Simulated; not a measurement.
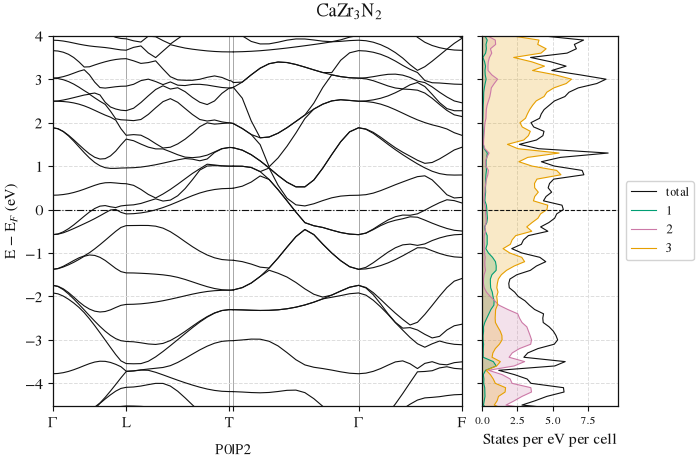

Band structure and density of states. Energies are counted from the Fermi level. The partial curves are projected on Löwdin-orthogonalised atomic shells.

Structure: CaZr3N2, space group R-3m (No. 166), 6 atoms in the cell.

Computed with an electronic-structure code: DFT PBE, scalar-relativistic, plane waves, PAW, no spin polarisation, 12×12×12 k mesh, 420 eV cutoff, Gaussian smearing of 0.1 eV.

> Assign each number in the legend. The candidates: N 2p, Zr 4d, Zr 5s.

1 is Zr 5s; 2 is N 2p; 3 is Zr 4d.

> Is there a gap at the Fermi level?

A metal: 2 bands cross the Fermi level along this path.

The structure is an invented one, so it need not be a known or stable phase.

Time and hardware: the PBE single point behind this took 8.4 min of wall time on one thread of Intel Xeon at 2.5 GHz (Skylake/Cascade Lake). Shared host; development build.
